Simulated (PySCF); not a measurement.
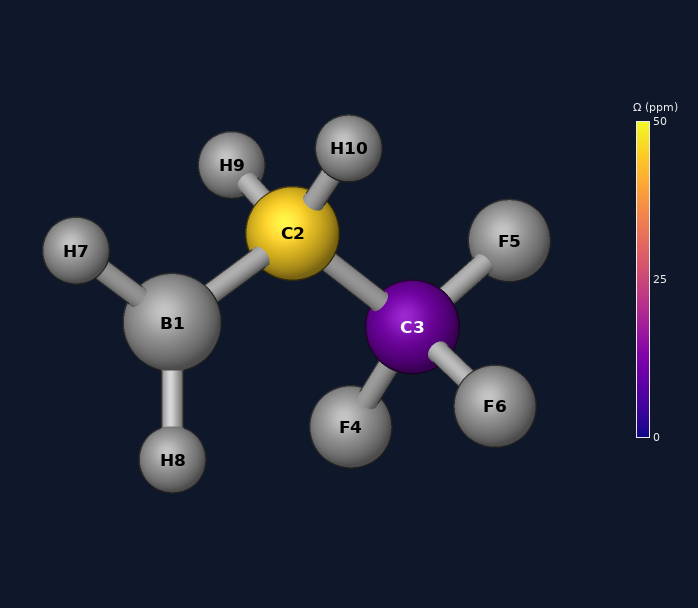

The C atoms are coloured by the span of their shielding tensor. The computed structure is the end point of a PBE0-D3(BJ)/def2-SVP optimisation. No frequency run is at hand to confirm it as a minimum. Level of theory: GIAO B97-D/pcSseg-2 NMR shielding, non-relativistic, gas phase (PySCF 2.14.0). Principal shieldings σ11 ≤ σ22 ≤ σ33, span Ω = σ33 − σ11, skew κ = 3(σiso − σ22)/Ω.

Question: Which C atom has the most anisotropic shielding?

Answer: C2, with a span of 45 ppm.

Give the shielding tensors of the C atoms.

```json
{"atom": "C2", "σ11": "112.6", "σ22": "145.6", "σ33": "157.9", "σiso": "138.7", "Ω": "45.3", "κ": "−0.45"}
{"atom": "C3", "σ11": "34.2", "σ22": "40.4", "σ33": "45.4", "σiso": "40.0", "Ω": "11.2", "κ": "−0.10"}
```

Shieldings and span in ppm.

Cost: the B97-D/pcSseg-2 NMR shielding run behind this (10 atoms in its input) took 36 s (wall time) on one thread of Arm Neoverse V2, with a peak memory of 0.82 GiB. The host was shared with other jobs.
